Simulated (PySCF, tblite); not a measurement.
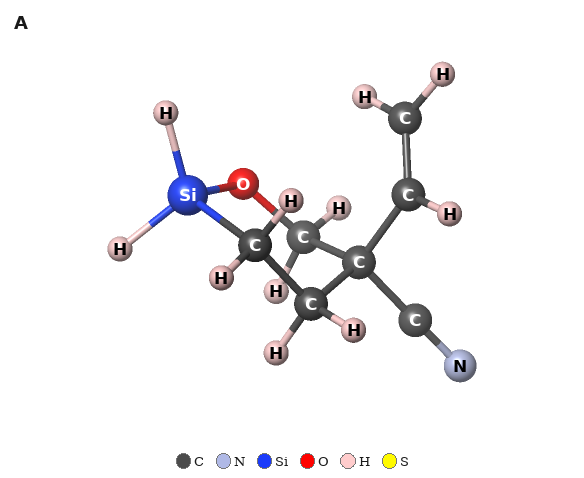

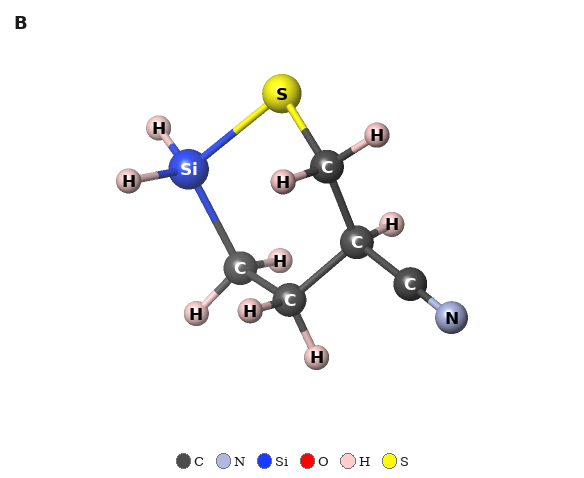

Two related species, optimised with GFN2-xTB; properties computed with PySCF 2.14.0. Both: charge 0, singlet.

> Identify both.

A is C7H11NOSi (C=C[C@@]1(C#N)CC[SiH2]OC1), B is C5H9NSSi (N#C[C@H]1CC[SiH2]SC1).

Compare them. With PBE0/pcSseg-1: dipole moment (D), HOMO–LUMO gap (eV), HOMO energy (Kohn–Sham orbital) (eV), shielding of Si (ppm), Hirshfeld charge of Si (e), IAO charge of Si (e). With GFN2-xTB: mean Si–C length (Å), mean Si–H length (Å).

| quantity | A | B |
| --- | --- | --- |
| dipole moment (D) | 3.60 | 3.72 |
| HOMO–LUMO gap (eV) | 7.58 | 7.21 |
| HOMO energy (Kohn–Sham orbital) (eV) | −7.98 | −7.18 |
| shielding of Si (ppm) | 371.7 | 381.7 |
| Hirshfeld charge of Si (e) | 0.40 | 0.32 |
| IAO charge of Si (e) | 1.00 | 0.69 |
| mean Si–C length (Å) | 1.904 | 1.903 |
| mean Si–H length (Å) | 1.460 | 1.457 |

Each is one conformer, and GFN2-xTB frequency runs at these geometries show minima.

The geometry is semi-empirical. Around Si such bond lengths and angles can be off by a tenth of an ångström or more and by several degrees, and values that hang on the shape move with them.

Wall-clock times with 17 to 21 atoms in the input: PBE0/pcSseg-1 NMR shielding in PySCF (2 runs), 2.1 to 4 min each. They ran on one thread of Intel Xeon at 2.5 GHz. The hosts were shared with other jobs.
